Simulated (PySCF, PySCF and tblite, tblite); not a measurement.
# C5H11NSe: a path driven as ring inversion, and NMR exchange, part 2 of 4

PySCF and tblite. Atoms count from 0. Earlier steps stand in the parts before.

### Step 12. Shieldings, start: revPBE/pcSseg-1

Job settings and geometry (Å):

```
{"job": {"kind": "nmr", "xc": "revPBE", "basis": "pcSseg-1", "pop": false}, "charge": 0, "multiplicity": 1}
C      2.030829    -0.416803    -0.266197
N      0.599034    -0.211647    -0.327447
C      0.260541     1.191533    -0.164425
C     -1.168161     1.486232    -0.584283
Se    -2.449281     0.609409     0.617098
C     -1.583183    -1.132195     0.352060
C     -0.094548    -1.047820     0.636822
H      2.248253    -1.467343    -0.454019
H      2.462008    -0.137014     0.707742
H      2.509452     0.178607    -1.042476
H      0.415125     1.526327     0.878873
H      0.930011     1.772631    -0.806352
H     -1.358017     1.110428    -1.590804
H     -1.370190     2.556633    -0.546197
H     -1.759996    -1.427921    -0.683123
H     -2.067110    -1.839474     1.025540
H      0.063436    -0.688373     1.671331
H      0.323036    -2.056892     0.564203
```

Output:

```text
coarse grid: 65544 points
cycle   1  E = -2652.8042029528  dE = -4.414e-01  |g| = 9.270e-01  |ddm| = 3.937e+00
cycle   2  E = -2652.6735141022  dE =  1.307e-01  |g| = 1.029e+00  |ddm| = 1.583e+00
cycle   3  E = -2652.8465781271  dE = -1.731e-01  |g| = 3.818e-01  |ddm| = 1.459e+00
cycle   4  E = -2652.8850324338  dE = -3.845e-02  |g| = 7.905e-02  |ddm| = 5.113e-01
cycle   5  E = -2652.8863148391  dE = -1.282e-03  |g| = 2.600e-02  |ddm| = 7.788e-02
cycle   6  E = -2652.8864647914  dE = -1.500e-04  |g| = 3.338e-03  |ddm| = 2.425e-02
cycle   7  E = -2652.8864673136  dE = -2.522e-06  |g| = 2.296e-03  |ddm| = 6.858e-03
final grid: 139200 points
cycle   8  E = -2652.8863364241  dE =  3.064e-06  |g| = 4.556e-03  |ddm| = 8.112e-03
cycle   9  E = -2652.8863231248  dE =  1.330e-05  |g| = 9.059e-03  |ddm| = 1.308e-02
cycle  10  E = -2652.8863409501  dE = -1.783e-05  |g| = 2.733e-04  |ddm| = 8.565e-03
cycle  11  E = -2652.8863409673  dE = -1.719e-08  |g| = 2.449e-05  |ddm| = 2.806e-04
cycle  12  E = -2652.8863409674  dE = -1.387e-10  |g| = 1.218e-05  |ddm| = 4.876e-05
converged SCF energy = -2652.8863409674

GIAO shielding tensors (ppm)
atom      isotropic    diamagn.    paramagn.     s11        s22        s33       span
  0 C      131.822     245.505    -113.683     99.799    113.138    182.527     82.729
  1 N      197.128     322.141    -125.013    185.694    196.078    209.611     23.917
  2 C      119.648     246.828    -127.180    101.128    116.770    141.046     39.918
  3 C      147.985     245.829     -97.845    140.721    145.607    157.625     16.904
  4 Se    1493.991    2997.401   -1503.410   1076.436   1638.869   1766.669    690.233
  5 C      147.981     245.830     -97.849    140.713    145.609    157.620     16.907
  6 C      119.641     246.828    -127.187    101.119    116.789    141.014     39.895
  7 H       29.341      29.948      -0.608     25.189     26.719     36.115     10.926
  8 H       29.577      29.417       0.160     26.363     26.416     35.951      9.588
  9 H       29.342      29.948      -0.607     25.191     26.719     36.115     10.924
 10 H       29.438      30.665      -1.227     25.264     29.228     33.823      8.559
 11 H       28.645      31.204      -2.559     23.594     28.841     33.500      9.906
 12 H       28.587      29.723      -1.136     22.976     27.175     35.611     12.635
 13 H       29.508      28.881       0.627     23.923     27.349     37.253     13.329
 14 H       28.588      29.725      -1.137     22.980     27.174     35.610     12.630
 15 H       29.508      28.883       0.626     23.923     27.349     37.253     13.329
 16 H       29.439      30.667      -1.228     25.265     29.230     33.821      8.555
 17 H       28.646      31.206      -2.561     23.594     28.844     33.499      9.905
```

It took 45 s on 1 thread of Intel Xeon Platinum 8488C, shared host; peak memory 0.74 GiB.

This run: HOMO -4.77 eV, LUMO -0.33 eV; dipole 1.72 D.

### Step 13. Shieldings, saddle of leg 1: revPBE/pcSseg-1

Job settings and geometry (Å):

```
{"job": {"kind": "nmr", "xc": "revPBE", "basis": "pcSseg-1", "pop": false}, "charge": 0, "multiplicity": 1}
C      1.977608    -0.387316    -0.419699
N      0.548502    -0.182107    -0.324971
C      0.194642     1.189037     0.011857
C     -1.059427     1.592843    -0.733697
Se    -2.492005     0.248991    -0.511926
C     -1.580647    -1.174011     0.529030
C     -0.054663    -1.111300     0.609761
H      2.169412    -1.407565    -0.749304
H      2.498600    -0.224736     0.536823
H      2.386324     0.295094    -1.162968
H      0.055404     1.311985     1.098702
H      1.001704     1.859873    -0.296142
H     -0.860298     1.645815    -1.804051
H     -1.446436     2.550438    -0.383560
H     -1.903730    -2.092647     0.038579
H     -2.018785    -1.146307     1.527927
H      0.244160    -0.861894     1.646967
H      0.339634    -2.106194     0.386673
```

Output:

```text
coarse grid: 65544 points
cycle   1  E = -2652.7917190524  dE = -4.606e-01  |g| = 9.194e-01  |ddm| = 3.929e+00
cycle   2  E = -2652.6745317048  dE =  1.172e-01  |g| = 9.951e-01  |ddm| = 1.611e+00
cycle   3  E = -2652.8352018422  dE = -1.607e-01  |g| = 3.714e-01  |ddm| = 1.449e+00
cycle   4  E = -2652.8706933908  dE = -3.549e-02  |g| = 7.836e-02  |ddm| = 4.835e-01
cycle   5  E = -2652.8718557261  dE = -1.162e-03  |g| = 2.599e-02  |ddm| = 7.419e-02
cycle   6  E = -2652.8720020065  dE = -1.463e-04  |g| = 4.257e-03  |ddm| = 2.522e-02
cycle   7  E = -2652.8720058593  dE = -3.853e-06  |g| = 2.825e-03  |ddm| = 8.294e-03
final grid: 139200 points
cycle   8  E = -2652.8720448155  dE =  4.896e-06  |g| = 5.503e-03  |ddm| = 8.890e-03
cycle   9  E = -2652.8720249655  dE =  1.985e-05  |g| = 1.090e-02  |ddm| = 1.659e-02
cycle  10  E = -2652.8720516379  dE = -2.667e-05  |g| = 4.553e-04  |ddm| = 1.087e-02
cycle  11  E = -2652.8720516821  dE = -4.419e-08  |g| = 3.340e-05  |ddm| = 3.356e-04
cycle  12  E = -2652.8720516824  dE = -2.478e-10  |g| = 8.789e-06  |ddm| = 4.375e-05
converged SCF energy = -2652.8720516824

GIAO shielding tensors (ppm)
atom      isotropic    diamagn.    paramagn.     s11        s22        s33       span
  0 C      132.485     245.438    -112.953    100.424    115.464    181.566     81.142
  1 N      209.631     322.260    -112.629    189.216    210.418    229.259     40.043
  2 C      124.116     247.152    -123.036    102.144    113.732    156.471     54.327
  3 C      148.476     245.178     -96.702    126.428    158.592    160.407     33.979
  4 Se    1641.745    2994.782   -1353.037   1416.240   1539.766   1969.231    552.991
  5 C      156.240     244.773     -88.533    125.812    168.281    174.627     48.815
  6 C      124.424     245.592    -121.168    100.549    109.542    163.182     62.634
  7 H       29.324      29.969      -0.645     24.946     26.730     36.296     11.351
  8 H       29.539      29.520       0.019     25.950     26.530     36.137     10.188
  9 H       29.189      30.228      -1.039     24.713     26.776     36.077     11.364
 10 H       29.745      31.357      -1.612     25.871     29.121     34.242      8.370
 11 H       28.900      31.332      -2.432     24.161     29.002     33.538      9.377
 12 H       28.323      29.630      -1.306     22.823     26.721     35.426     12.603
 13 H       29.032      28.876       0.156     22.877     27.320     36.898     14.021
 14 H       28.784      28.938      -0.153     22.385     27.447     36.520     14.135
 15 H       28.736      28.934      -0.198     22.278     27.520     36.410     14.131
 16 H       29.377      30.950      -1.573     24.650     29.261     34.221      9.571
 17 H       28.617      31.012      -2.394     23.450     28.731     33.671     10.221
```

Run time: 51 s. Hardware: 1 thread of Intel Xeon Platinum 8488C, shared host; peak memory 0.76 GiB.

Key values: HOMO -4.44 eV, LUMO -0.11 eV; dipole 2.25 D.

Orbitals, density, ELF and potential are computed afterwards from the orbital file.

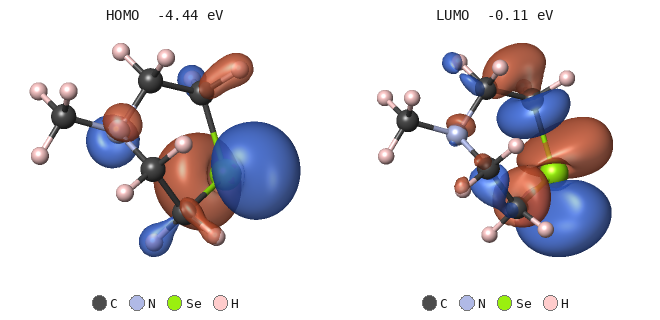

revPBE/pcSseg-1 orbitals near the gap, drawn at the value that encloses 70 % of each; the two colours are the two signs.

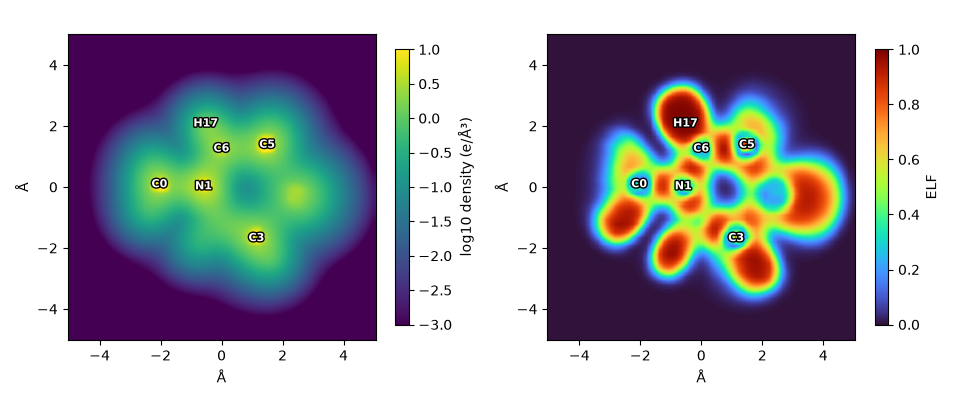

Density (left) and ELF (right) in a plane through or near 6 of the atoms.

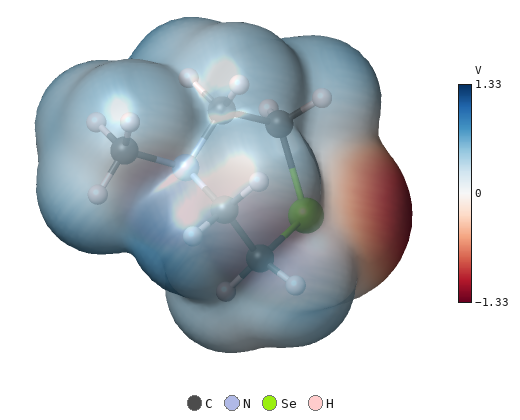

Electrostatic potential on the surface of density 0.002 e/bohr³; red is low, blue high. It runs from -1.33 V near N1 to 0.78 V near H11.

### Step 14. Shieldings, end: revPBE/pcSseg-1

Job settings and geometry (Å):

```
{"job": {"kind": "nmr", "xc": "revPBE", "basis": "pcSseg-1", "pop": false}, "charge": 0, "multiplicity": 1}
C      1.585648    -0.159718     0.805093
N      0.813293    -0.411176    -0.390863
C      0.401759     0.780856    -1.099108
C     -0.660646     1.639535    -0.413430
Se    -2.343209     0.635143    -0.205311
C     -1.444789    -0.909040     0.626401
C     -0.258195    -1.367773    -0.221078
H      1.959516    -1.111006     1.182974
H      1.030821     0.337302     1.613239
H      2.438413     0.465659     0.542173
H      1.294321     1.393411    -1.264274
H      0.023138     0.464476    -2.077156
H     -0.893964     2.516155    -1.017584
H     -0.342736     1.964228     0.578806
H     -2.191090    -1.699909     0.701190
H     -1.137096    -0.612867     1.630756
H      0.169199    -2.267744     0.233430
H     -0.619565    -1.633098    -1.220603
```

Output:

```text
coarse grid: 65544 points
cycle   1  E = -2652.8000784668  dE = -4.494e-01  |g| = 9.281e-01  |ddm| = 3.938e+00
cycle   2  E = -2652.6842070402  dE =  1.159e-01  |g| = 1.003e+00  |ddm| = 1.592e+00
cycle   3  E = -2652.8461249331  dE = -1.619e-01  |g| = 3.658e-01  |ddm| = 1.413e+00
cycle   4  E = -2652.8815551607  dE = -3.543e-02  |g| = 6.673e-02  |ddm| = 4.939e-01
cycle   5  E = -2652.8825659572  dE = -1.011e-03  |g| = 2.316e-02  |ddm| = 7.792e-02
cycle   6  E = -2652.8826905384  dE = -1.246e-04  |g| = 3.207e-03  |ddm| = 2.138e-02
cycle   7  E = -2652.8826924980  dE = -1.960e-06  |g| = 1.651e-03  |ddm| = 5.672e-03
final grid: 139200 points
cycle   8  E = -2652.8827957963  dE =  1.001e-06  |g| = 3.265e-03  |ddm| = 6.978e-03
cycle   9  E = -2652.8827889292  dE =  6.867e-06  |g| = 6.541e-03  |ddm| = 9.842e-03
cycle  10  E = -2652.8827980787  dE = -9.149e-06  |g| = 2.220e-04  |ddm| = 6.518e-03
cycle  11  E = -2652.8827980929  dE = -1.416e-08  |g| = 4.152e-05  |ddm| = 4.000e-04
cycle  12  E = -2652.8827980932  dE = -3.756e-10  |g| = 1.676e-05  |ddm| = 5.618e-05
converged SCF energy = -2652.8827980932

GIAO shielding tensors (ppm)
atom      isotropic    diamagn.    paramagn.     s11        s22        s33       span
  0 C      142.728     246.950    -104.222    116.208    130.529    181.446     65.238
  1 N      223.839     322.590     -98.752    182.144    243.056    246.316     64.172
  2 C      123.270     244.689    -121.419    111.336    117.857    140.617     29.281
  3 C      161.728     248.400     -86.672    149.464    162.229    173.492     24.027
  4 Se    1451.320    2997.299   -1545.979   1060.106   1537.699   1756.154    696.048
  5 C      161.720     248.396     -86.676    149.440    162.167    173.552     24.112
  6 C      123.350     244.670    -121.320    111.348    117.979    140.724     29.376
  7 H       29.383      30.018      -0.634     25.592     26.595     35.964     10.372
  8 H       28.501      31.132      -2.631     24.036     27.763     33.703      9.667
  9 H       29.390      30.032      -0.642     25.610     26.600     35.959     10.349
 10 H       28.331      30.227      -1.897     23.355     27.571     34.067     10.712
 11 H       28.094      30.127      -2.033     23.621     27.638     33.023      9.402
 12 H       30.409      29.501       0.908     25.081     27.723     38.422     13.341
 13 H       28.282      30.534      -2.252     23.738     27.055     34.052     10.314
 14 H       30.406      29.492       0.914     25.078     27.720     38.419     13.341
 15 H       28.276      30.526      -2.249     23.723     27.050     34.055     10.331
 16 H       28.333      30.217      -1.884     23.358     27.572     34.069     10.711
 17 H       28.095      30.121      -2.026     23.611     27.640     33.035      9.424
```

It took 43 s on 1 thread of Intel Xeon Platinum 8488C, shared host; peak memory 0.76 GiB.

Key values: HOMO -4.44 eV, LUMO -0.36 eV; dipole 1.42 D.

### Step 15. Single-point energy, minimum 1: revPBE/pcSseg-1

Job settings and geometry (Å):

```
{"job": {"kind": "sp", "xc": "revPBE", "basis": "pcSseg-1", "pop": false}, "charge": 0, "multiplicity": 1}
C      2.011958    -0.373076    -0.388846
N      0.578945    -0.202458    -0.337645
C      0.161995     1.143287     0.024236
C     -1.125954     1.499547    -0.715964
Se    -2.167151    -0.135134    -1.070483
C     -1.553549    -0.999967     0.576535
C     -0.046694    -1.208865     0.500325
H      2.234689    -1.381357    -0.735898
H      2.496032    -0.226824     0.589803
H      2.432973     0.336247    -1.099570
H      0.026293     1.244022     1.113165
H      0.941783     1.848675    -0.272471
H     -0.914402     1.930526    -1.694087
H     -1.745349     2.194045    -0.145198
H     -2.086468    -1.943830     0.683562
H     -1.839162    -0.339360     1.397980
H      0.374767    -1.209049     1.524779
H      0.166604    -2.179301     0.044209
```

Output:

```text
coarse grid: 65544 points
cycle   1  E = -2652.7897252723  dE = -4.286e-01  |g| = 9.273e-01  |ddm| = 3.969e+00
cycle   2  E = -2652.6609072235  dE =  1.288e-01  |g| = 1.024e+00  |ddm| = 1.750e+00
cycle   3  E = -2652.8344490848  dE = -1.735e-01  |g| = 3.829e-01  |ddm| = 1.567e+00
cycle   4  E = -2652.8717552785  dE = -3.731e-02  |g| = 8.055e-02  |ddm| = 5.071e-01
cycle   5  E = -2652.8729778307  dE = -1.223e-03  |g| = 2.598e-02  |ddm| = 7.880e-02
cycle   6  E = -2652.8731220442  dE = -1.442e-04  |g| = 4.513e-03  |ddm| = 2.523e-02
cycle   7  E = -2652.8731263755  dE = -4.331e-06  |g| = 2.874e-03  |ddm| = 9.344e-03
final grid: 139200 points
cycle   8  E = -2652.8731816756  dE =  5.343e-06  |g| = 5.716e-03  |ddm| = 1.112e-02
cycle   9  E = -2652.8731580618  dE =  2.361e-05  |g| = 1.163e-02  |ddm| = 1.988e-02
cycle  10  E = -2652.8731892316  dE = -3.117e-05  |g| = 4.645e-04  |ddm| = 1.305e-02
cycle  11  E = -2652.8731892801  dE = -4.846e-08  |g| = 4.178e-05  |ddm| = 4.561e-04
cycle  12  E = -2652.8731892805  dE = -4.175e-10  |g| = 1.263e-05  |ddm| = 5.465e-05
converged SCF energy = -2652.8731892805
```

Run time: 29 s. Hardware: 1 thread of Intel Xeon Platinum 8488C, shared host; peak memory 0.52 GiB.

This run: HOMO -4.26 eV, LUMO -0.24 eV; dipole 2.13 D.

Single-point energy, minimum 2: revPBE/pcSseg-1:

Job settings and geometry (Å):

```
{"job": {"kind": "sp", "xc": "revPBE", "basis": "pcSseg-1", "pop": false}, "charge": 0, "multiplicity": 1}
C      1.978953    -0.554587    -0.331871
N      0.573176    -0.224370    -0.332889
C      0.365592     1.212112    -0.334777
C     -1.118330     1.552868    -0.295503
Se    -2.133395     0.109761    -1.146148
C     -1.588545    -1.210096     0.211680
C     -0.185576    -0.882595     0.719276
H      2.095021    -1.633580    -0.420596
H      2.498474    -0.213709     0.577861
H      2.451198    -0.085424    -1.194279
H      0.875581     1.700861     0.518652
H      0.805985     1.595476    -1.259060
H     -1.333339     2.478509    -0.827822
H     -1.496119     1.637941     0.725626
H     -1.610627    -2.175749    -0.292674
H     -2.324625    -1.209914     1.017869
H     -0.234485    -0.262936     1.629226
H      0.314791    -1.815870     0.988535
```

Output:

```text
coarse grid: 65544 points
cycle   1  E = -2652.7900034517  dE = -4.287e-01  |g| = 9.272e-01  |ddm| = 3.968e+00
cycle   2  E = -2652.6612501395  dE =  1.288e-01  |g| = 1.024e+00  |ddm| = 1.749e+00
cycle   3  E = -2652.8347085791  dE = -1.735e-01  |g| = 3.828e-01  |ddm| = 1.567e+00
cycle   4  E = -2652.8719923268  dE = -3.728e-02  |g| = 8.055e-02  |ddm| = 5.068e-01
cycle   5  E = -2652.8732135730  dE = -1.221e-03  |g| = 2.600e-02  |ddm| = 7.874e-02
cycle   6  E = -2652.8733579584  dE = -1.444e-04  |g| = 4.530e-03  |ddm| = 2.528e-02
cycle   7  E = -2652.8733623254  dE = -4.367e-06  |g| = 2.882e-03  |ddm| = 9.358e-03
final grid: 139200 points
cycle   8  E = -2652.8732759946  dE =  5.648e-06  |g| = 5.756e-03  |ddm| = 1.067e-02
cycle   9  E = -2652.8732519384  dE =  2.406e-05  |g| = 1.172e-02  |ddm| = 1.999e-02
cycle  10  E = -2652.8732836772  dE = -3.174e-05  |g| = 4.619e-04  |ddm| = 1.312e-02
cycle  11  E = -2652.8732837251  dE = -4.790e-08  |g| = 4.172e-05  |ddm| = 4.546e-04
cycle  12  E = -2652.8732837255  dE = -4.165e-10  |g| = 1.115e-05  |ddm| = 5.323e-05
converged SCF energy = -2652.8732837255
```

Run time: 28 s. Hardware: 1 thread of Intel Xeon Platinum 8488C, shared host; peak memory 0.52 GiB.

This run: HOMO -4.27 eV, LUMO -0.23 eV; dipole 2.13 D.

### Step 16. Single-point energy, saddle of leg 3: revPBE/pcSseg-1

Job settings and geometry (Å):

```
{"job": {"kind": "sp", "xc": "revPBE", "basis": "pcSseg-1", "pop": false}, "charge": 0, "multiplicity": 1}
C      2.024573    -0.471011    -0.033881
N      0.619524    -0.308668    -0.325417
C      0.293332     1.074517    -0.676234
C     -1.006060     1.605981    -0.096659
Se    -2.527230     0.433666    -0.505567
C     -1.609508    -1.223386     0.064631
C     -0.245021    -0.927105     0.659170
H      2.247011    -1.531289     0.079572
H      2.341823     0.054851     0.881584
H      2.603729    -0.087918    -0.873071
H      1.097070     1.749659    -0.342809
H      0.243875     1.132268    -1.771200
H     -1.239499     2.576320    -0.535945
H     -0.954989     1.719484     0.987676
H     -1.501430    -1.847136    -0.822856
H     -2.251375    -1.725084     0.789695
H     -0.343015    -0.339653     1.588438
H      0.207189    -1.885494     0.932875
```

Output:

```text
coarse grid: 65544 points
cycle   1  E = -2652.7940139687  dE = -4.495e-01  |g| = 9.237e-01  |ddm| = 3.940e+00
cycle   2  E = -2652.6736922970  dE =  1.203e-01  |g| = 1.006e+00  |ddm| = 1.658e+00
cycle   3  E = -2652.8386469628  dE = -1.650e-01  |g| = 3.702e-01  |ddm| = 1.479e+00
cycle   4  E = -2652.8742529580  dE = -3.561e-02  |g| = 7.566e-02  |ddm| = 4.834e-01
cycle   5  E = -2652.8754128432  dE = -1.160e-03  |g| = 2.450e-02  |ddm| = 7.335e-02
cycle   6  E = -2652.8755474563  dE = -1.346e-04  |g| = 3.209e-03  |ddm| = 2.213e-02
cycle   7  E = -2652.8755498884  dE = -2.432e-06  |g| = 1.897e-03  |ddm| = 6.583e-03
final grid: 139200 points
cycle   8  E = -2652.8755491548  dE =  2.401e-06  |g| = 3.718e-03  |ddm| = 6.710e-03
cycle   9  E = -2652.8755383787  dE =  1.078e-05  |g| = 7.579e-03  |ddm| = 1.208e-02
cycle  10  E = -2652.8755525816  dE = -1.420e-05  |g| = 3.177e-04  |ddm| = 7.833e-03
cycle  11  E = -2652.8755526077  dE = -2.607e-08  |g| = 4.814e-05  |ddm| = 4.549e-04
cycle  12  E = -2652.8755526082  dE = -4.902e-10  |g| = 1.201e-05  |ddm| = 5.541e-05
converged SCF energy = -2652.8755526082
```

It took 28 s on 1 thread of Intel Xeon Platinum 8488C, shared host; peak memory 0.52 GiB.

In short: HOMO -4.59 eV, LUMO -0.27 eV; dipole 2.00 D.

Single-point energy, minimum 3: revPBE/pcSseg-1:

Job settings and geometry (Å):

```
{"job": {"kind": "sp", "xc": "revPBE", "basis": "pcSseg-1", "pop": false}, "charge": 0, "multiplicity": 1}
C      1.966836    -0.216245     0.289796
N      0.695238    -0.399276    -0.373783
C      0.146487     0.823386    -0.934856
C     -0.747620     1.626875     0.003155
Se    -2.457209     0.667345     0.257924
C     -1.650893    -1.114156    -0.035245
C     -0.227061    -1.129425     0.482423
H      2.355003    -1.194238     0.573249
H      1.900805     0.403431     1.198192
H      2.669779     0.246096    -0.401075
H      0.982600     1.448892    -1.257789
H     -0.428319     0.563169    -1.831889
H     -0.990519     2.599243    -0.424511
H     -0.282732     1.772652     0.979796
H     -1.690687    -1.350153    -1.098741
H     -2.268755    -1.823707     0.514785
H     -0.222229    -0.737349     1.517103
H      0.128903    -2.166008     0.526118
```

Output:

```text
coarse grid: 65544 points
cycle   1  E = -2652.7963705953  dE = -4.509e-01  |g| = 9.224e-01  |ddm| = 3.938e+00
cycle   2  E = -2652.6814632843  dE =  1.149e-01  |g| = 9.953e-01  |ddm| = 1.544e+00
cycle   3  E = -2652.8396163530  dE = -1.582e-01  |g| = 3.684e-01  |ddm| = 1.383e+00
cycle   4  E = -2652.8753556107  dE = -3.574e-02  |g| = 7.293e-02  |ddm| = 4.778e-01
cycle   5  E = -2652.8764995052  dE = -1.144e-03  |g| = 2.476e-02  |ddm| = 7.492e-02
cycle   6  E = -2652.8766391026  dE = -1.396e-04  |g| = 2.944e-03  |ddm| = 2.179e-02
cycle   7  E = -2652.8766408584  dE = -1.756e-06  |g| = 1.746e-03  |ddm| = 5.580e-03
final grid: 139200 points
cycle   8  E = -2652.8765698251  dE =  2.465e-06  |g| = 3.492e-03  |ddm| = 6.333e-03
cycle   9  E = -2652.8765581898  dE =  1.164e-05  |g| = 7.306e-03  |ddm| = 1.123e-02
cycle  10  E = -2652.8765732538  dE = -1.506e-05  |g| = 2.517e-04  |ddm| = 7.564e-03
cycle  11  E = -2652.8765732694  dE = -1.567e-08  |g| = 3.751e-05  |ddm| = 3.669e-04
cycle  12  E = -2652.8765732697  dE = -2.801e-10  |g| = 1.048e-05  |ddm| = 4.615e-05
converged SCF energy = -2652.8765732697
```

Run time: 28 s. Hardware: 1 thread of Intel Xeon Platinum 8488C, shared host; peak memory 0.52 GiB.

Key values: HOMO -4.66 eV, LUMO -0.37 eV; dipole 1.51 D.

(Part 2 of 4 ends here.)
